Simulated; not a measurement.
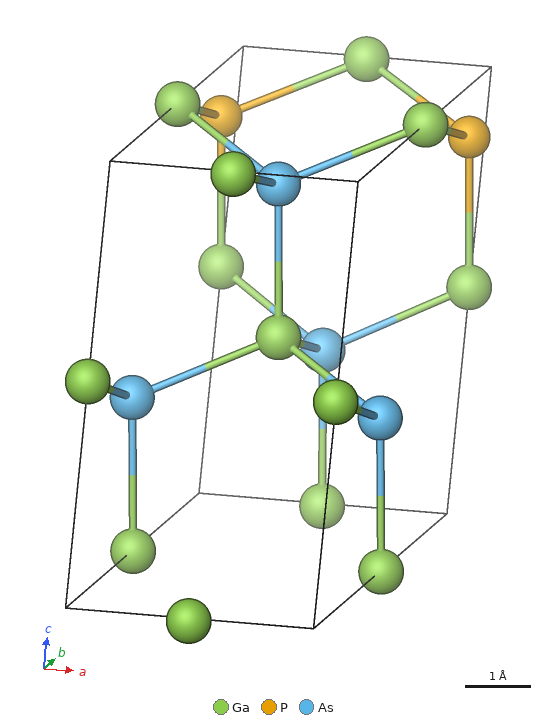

The image is a ball-and-stick drawing of a crystal, viewed slightly off an axis. Lines trace the edges of the simulation cell.

Input for the calculation:
```yaml
crystal:
  lattice:
    - [4.0191007, 0.0, 0.0]
    - [0.0, 4.0191657, 5.6854286]
    - [0.0, -4.0191657, 5.6854286]
  atoms:
    - { symbol: Ga, position: [0.0, 0.507654, 0.996992] }
    - { symbol: Ga, position: [0.5, 0.995261, 0.995261] }
    - { symbol: Ga, position: [0.5, 0.500264, 0.500264] }
    - { symbol: Ga, position: [0.0, 0.996992, 0.507654] }
    - { symbol: P, position: [0.0, 0.874994, 0.874994] }
    - { symbol: As, position: [0.5, 0.374842, 0.875212] }
    - { symbol: As, position: [0.0, 0.374782, 0.374782] }
    - { symbol: As, position: [0.5, 0.875212, 0.374842] }
basis:
  ecutwfc: 420
kpoints:
  mp_grid: { grid: [10, 6, 6] }
  band_path:
    path:
      - [[0.0, 0.0, 0.0], [0.0, 0.5, 0.5], [0.0, 0.62506463, 0.37493537]]
      - [[0.0, 0.37493537, -0.37493537], [0.0, 0.0, 0.0], [0.5, 0.0, 0.0], [0.5, 0.37493537, -0.37493537]]
      - [[0.5, 0.62506463, 0.37493537], [0.5, 0.5, 0.5], [0.0, 0.5, 0.5]]
      - [[0.0, 0.0, 0.0], [0.0, 0.5, 0.0], [0.5, 0.5, 0.0], [0.5, 0.0, 0.0], [0.5, 0.5, 0.5]]
    npoints: 14
hamiltonian:
  xc: pbe
scf:
  occupations: { method: gaussian, width: 0.02 }
  n_extra_bands: 20
output:
  forces: true
  stress: true
  eigenvalues: true
  populations: true
  dos: { projected: true, de: 0.02, nscf_kmesh: { grid: [15, 9, 9] } }
  bader: true
  write_density: true
  write_potential: true
  elf: true
  volumetric_format: npy
```
Run as:
```sh
dft run input.yaml --threads 4 --pin off --max-ram 8192MiB --backend cpu --events-out ev --progress --plain --runs-dir out
```

Theory: DFT PBE, scalar-relativistic, plane waves, PAW. Numerical settings: an energy cutoff of 420 eV, 10×6×6 k-mesh, Gaussian smearing of 0.02 eV, no spin polarisation.

What does a Bader analysis give?

Answer. Ga +0.67 to +0.76 e; As -0.68 e; P -0.82 e.

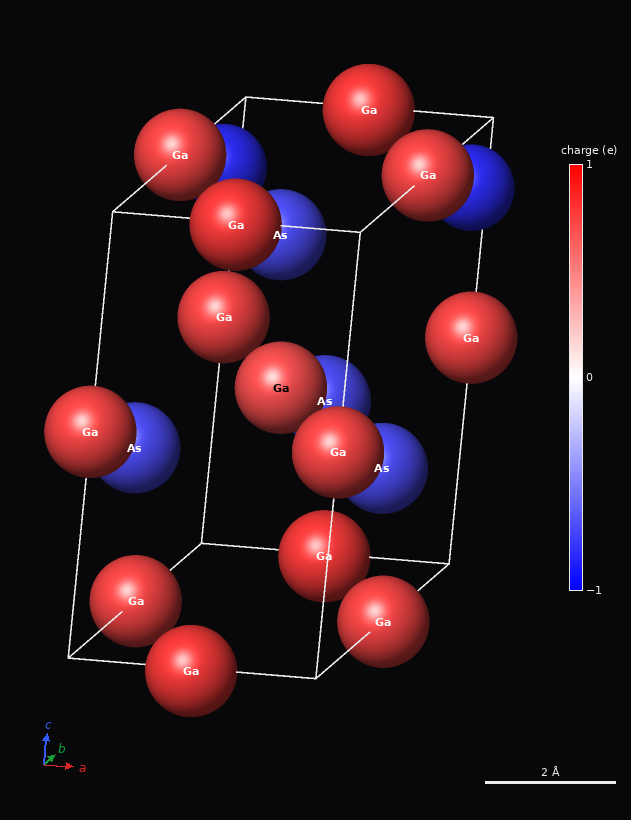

The atoms coloured by those charges.

The starting point was a structure type filled with these elements by a generator (whether the compound takes this form wasn't checked). Earlier steps of the study, as a rule a relaxation of our own, may have changed the cell and positions, so they can lie some per cent off the listed ones. It was run through an electronic-structure code as a DFT input.

The PBE single point behind this (8 atoms in its input) took 3.1 min of wall time on 4 threads of Arm Neoverse V1, with a peak memory of 1.8 GiB. The host was shared, and the program was a development build.
